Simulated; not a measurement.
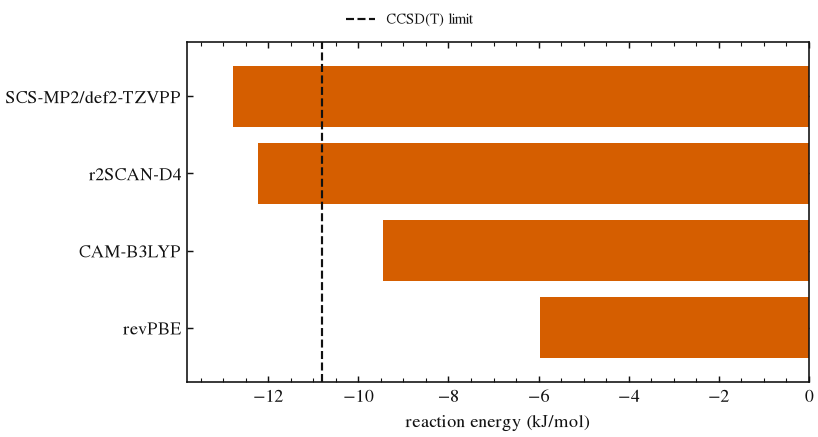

Electronic reaction energy of GaSiH₄OF ([OH][GaH][SiH2]F) + PH₃ (P) → SiPH₄F (F[SiH2]P) + GaH₃O ([OH][GaH2]) (SMILES in brackets) at several levels (functionals in def2-TZVPP unless a basis is named), isolated molecules at PBE0-D4 triple-zeta geometries, minima by their frequencies, no zero-point or thermal terms. The line is frozen-core CCSD(T) at the basis limit (MP2 extrapolated from triple and quadruple zeta, plus CCSD(T) less MP2 in a smaller set). No dispersion term is added to CAM-B3LYP and revPBE. The distance of SCS-MP2/def2-TZVPP to the limit includes basis error.

Q: What do zero-point energy and temperature add?

A: Zero-point change −0.7 kJ/mol; at 298.15 K and 1 bar the CCSD(T) limit plus thermal terms gives an enthalpy of reaction of −13.9 and a free energy of −14.7 kJ/mol (harmonic PBE0-D4 modes, ideal gas).

Q: Give the values.

A:
| level | kJ/mol | less CCSD(T) limit |
| --- | --- | --- |
| SCS-MP2/def2-TZVPP | −12.8 | −2.0 |
| r2SCAN-D4 | −12.2 | −1.4 |
| CAM-B3LYP | −9.5 | 1.4 |
| revPBE | −6.0 | 4.8 |
| CCSD(T) limit | −10.8 | 0.0 |

Caveats: no scalar relativity up to krypton; outer-core shells are correlated without core-valence functions, which makes the correlated values less sure; one conformer of each flexible molecule.
